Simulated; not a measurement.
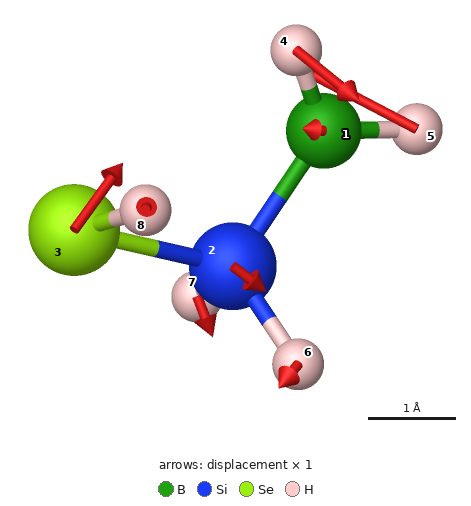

A relaxation of BSiH5Se (coarse preliminary run). The starting structure is drawn; red arrows show the displacements, at their true length. The two geometries are superimposed by the best rigid fit.

A ball-and-stick model, seen from a free direction.

The start comes from a force field.

Method: RKS PBE-D4/def2-SVP. Settings: force threshold 0.03 eV/Å; at most 200 steps.

**Which element moves most?**

Hydrogen: up to 1.62 Å, against 1.07 Å for selenium.

**What happened in the run?**

The largest move after the best rigid fit is that of H5, 1.62 Å. By element the largest moves are H 1.62 Å, Se 1.07 Å, Si 0.52 Å, B 0.32 Å. Among the contacts that change: B1–Se3 3.358 → 2.199 Å, Si2–Se3 2.265 → 2.432 Å, B1–H4 1.125 → 1.214 Å, B1–Si2 1.891 → 1.971 Å. Among the angles between lasting bonds that change: B1–Si2–Se3 107.4° → 58.8°, B1–Si2–H6 110.6° → 125.5°, B1–Si2–H7 110.4° → 124.9°. Among other motions, groups turn about Si2–Se3 by about 35°. The energy falls by 0.938 eV in 20 accepted moves (21 points after the start). The largest force component goes from 2.8 to 0.013 eV/Å. The line search rejected the trial step at point 19 of the run, counted from 0.

Timing: the run behind this (8 atoms in its input) took 34 s on 2 threads of Intel Xeon Platinum 8259CL. The command was `dft run in.yaml --threads 2 --pin off --events-out ev --progress --plain --max-ram 4352MiB`. The host was shared, and the program was a development build.
